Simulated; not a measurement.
A series of calculations on C2H10OSSi2

**1. Relaxation**

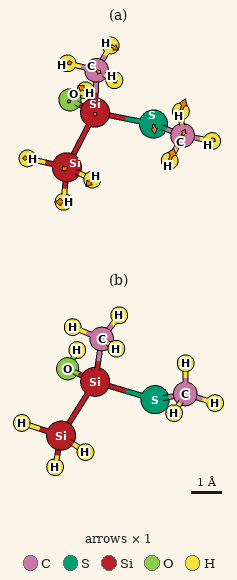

The structure of C2H10OSSi2 before (top) and after (bottom) a relaxation, at one scale. The orange arrows give the displacements, at their true length.

The picture is a ball-and-stick view, seen at a tilt.

The run was meant to prepare an end point of a later path (torsion) calculation, from a guessed geometry; whether the relaxed structure still is that end point isn't judged here.

All numbers below come from RKS PBE0-D4/6-31G. Set-up: no spin polarisation; force threshold 0.015 eV/Å; at most 40 steps.

### Describe what moved and what it gained.

Over 15 geometry steps the energy falls by 11.5 kcal/mol. The largest force component goes from 3.4 to 0.012 eV/Å. The atom that moves furthest after the best rigid fit is an H atom (0.58 Å). Largest moves by element: H 0.58 Å, S 0.36 Å, Si 0.24 Å, C 0.24 Å, O 0.15 Å. Near-neighbour distances that change, for instance: S–Si 2.135 → 2.249 Å, O–Si 1.642 → 1.731 Å, C–H 1.039 → 1.090 Å, C–Si 1.939 → 1.900 Å. Among the angles between lasting bonds that change: O–Si–Si 111.7° → 104.5°, C–Si–Si 106.5° → 113.6°, Si–O–H 117.0° → 122.1°. Among other motions, groups turn about O–Si by about 30°.

**2. Relaxation**

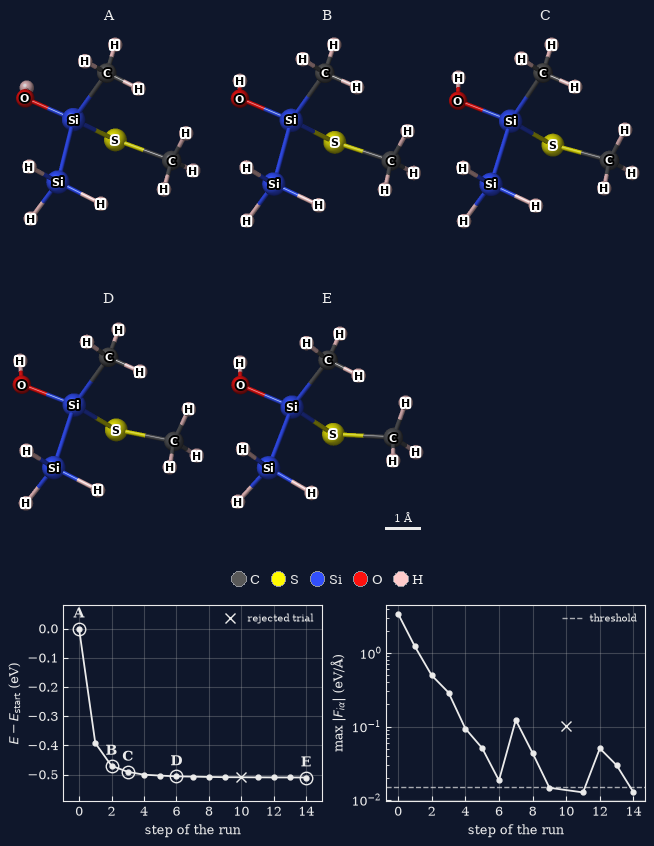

Frames of a relaxation of C2H10OSSi2, marked on the history of the run. The picture is a ball-and-stick view, seen at a tilt.

The run was meant to prepare an end point of a later path (torsion) calculation, from a guessed geometry; whether the relaxed structure still is that end point isn't judged here.

The calculation used an electronic-structure code, RKS PBE0-D4/6-31G. Settings: no spin polarisation; force threshold 0.015 eV/Å; at most 40 steps.

Question: Describe the path.

Answer: After 13 accepted moves (14 points after the start) the energy has fallen by 0.510 eV. Largest force component: 3.4 eV/Å at the start, 0.013 eV/Å at the end. The line search rejected the trial step at point 10 of the run, counted from 0. The forces were under the threshold at step 9 (counted from 0), but the run went on from there. The largest move after the best rigid fit is that of an H atom, 0.52 Å. By element the largest moves are H 0.52 Å, S 0.33 Å, Si 0.23 Å, C 0.20 Å, O 0.14 Å. Near-neighbour distances that change, for instance: S–Si 2.135 → 2.249 Å, O–Si 1.642 → 1.731 Å, C–H 1.039 → 1.091 Å, H–Si 1.467 → 1.507 Å. Among the angles between lasting bonds that change: C–Si–Si 106.5° → 113.5°, O–Si–Si 111.7° → 104.7°, Si–O–H 117.0° → 122.1°. Among other motions, groups turn about O–Si by about 30°. From step 0 to 2: an H atom moves most (0.27 Å), energy −0.470 eV. From step 2 to 3: an H atom moves most (0.20 Å), energy −0.020 eV. From step 3 to 6: an H atom moves most (0.14 Å), energy −0.016 eV. From step 6 to 14: H atoms move most (0.25 Å), energy −0.004 eV.

**3. Path**

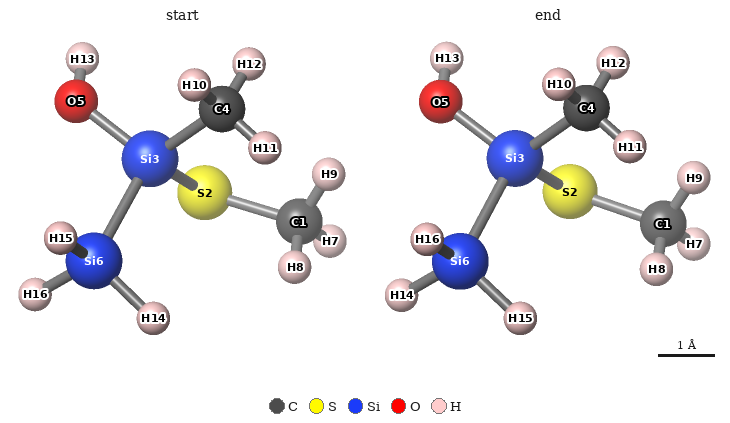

The two relaxed end points of a path for C2H10OSSi2. Style: ball-and-stick. Shown at a tilt.

Level of theory: RKS PBE0-D4/6-31G.

Input
```yaml
crystal:
  periodic: [false, false, false]
  atoms:
    - { symbol: C, position_ang: [-0.59351, -2.335882, -0.697931] }
    - { symbol: S, position_ang: [-1.769495, -0.871181, -0.590739] }
    - { symbol: Si, position_ang: [-0.322671, 0.775957, -0.089544] }
    - { symbol: C, position_ang: [1.273699, 0.492154, -1.080616] }
    - { symbol: O, position_ang: [-1.104707, 2.259115, -0.518677] }
    - { symbol: Si, position_ang: [0.027688, 0.944874, 2.223854] }
    - { symbol: H, position_ang: [-1.217986, -3.204635, -0.906524] }
    - { symbol: H, position_ang: [-0.075044, -2.486957, 0.250748] }
    - { symbol: H, position_ang: [0.122974, -2.200007, -1.508661] }
    - { symbol: H, position_ang: [1.931441, 1.359732, -0.963452] }
    - { symbol: H, position_ang: [1.806337, -0.393391, -0.71925] }
    - { symbol: H, position_ang: [1.057319, 0.360631, -2.14577] }
    - { symbol: H, position_ang: [-1.501676, 2.397926, -1.392607] }
    - { symbol: H, position_ang: [0.56266, -0.374201, 2.717009] }
    - { symbol: H, position_ang: [1.04245, 2.008863, 2.539757] }
    - { symbol: H, position_ang: [-1.262179, 1.244302, 2.926705] }
basis:
  gaussian: { orbitals: "6-31G" }
hamiltonian:
  xc: pbe0
  dispersion: d4
neb:
  order_check: false
  images: 7
  f_tol: 0.05
  max_iterations: 20
  initial_path: idpp
  final_atoms:
    - { symbol: C, position_ang: [-0.40056279, -2.37006833, -0.67926782] }
    - { symbol: S, position_ang: [-1.69708925, -1.00838322, -0.6011071] }
    - { symbol: Si, position_ang: [-0.39238031, 0.75100973, -0.08983904] }
    - { symbol: C, position_ang: [1.20270337, 0.63029454, -1.11521153] }
    - { symbol: O, position_ang: [-1.31114512, 2.16645114, -0.47364993] }
    - { symbol: Si, position_ang: [-0.01124698, 0.89646934, 2.22028688] }
    - { symbol: H, position_ang: [-0.94864738, -3.29163568, -0.87460276] }
    - { symbol: H, position_ang: [0.12428939, -2.45937934, 0.27372899] }
    - { symbol: H, position_ang: [0.30513427, -2.18618218, -1.49009135] }
    - { symbol: H, position_ang: [1.78544116, 1.54887331, -0.99026913] }
    - { symbol: H, position_ang: [1.81701671, -0.21305622, -0.78335424] }
    - { symbol: H, position_ang: [0.97739426, 0.50183074, -2.17888094] }
    - { symbol: H, position_ang: [-1.72415588, 2.29311739, -1.34236929] }
    - { symbol: H, position_ang: [-1.30828864, 1.07095708, 2.95194744] }
    - { symbol: H, position_ang: [0.63905791, -0.38531327, 2.67218272] }
    - { symbol: H, position_ang: [0.91977929, 2.03231496, 2.54479909] }
```

Launched with:
```bash
dft run input.yaml --threads 1 --pin off --max-ram 2048MiB --backend cpu --events-out ev --progress --plain --runs-dir out
```

Question: Predict the minimum-energy path and its barrier.

Answer: The barrier is about 0.051 eV in both directions, with image 4 at the top; the ends have the same energy. The motion is a rotation about the Si3–Si6 bond by about 120°. No bond forms or breaks between the ends. Bond angles that change up to the highest image, for instance: Si3–Si6–H14 108.2° → 110.2°. The band converged in 4 iterations, with a climbing image at the top.

Energies of the converged images:

| image | path (Å) | E (eV) |
| --- | --- | --- |
| 0 | 0.00 | 0.000 |
| 1 | 0.61 | 0.009 |
| 2 | 1.22 | 0.027 |
| 3 | 1.83 | 0.045 |
| 4 | 2.44 | 0.051 |
| 5 | 3.05 | 0.042 |
| 6 | 3.67 | 0.024 |
| 7 | 4.28 | 0.007 |
| 8 | 4.90 | 0.000 |

The geometry at the top of the path:

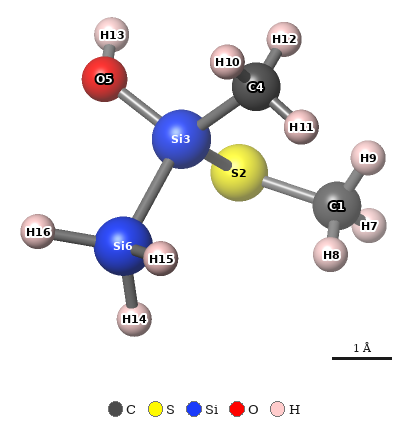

The run took 4.6 min on 1 thread of Arm Neoverse V1 (shared host), peak memory 0.23 GiB.
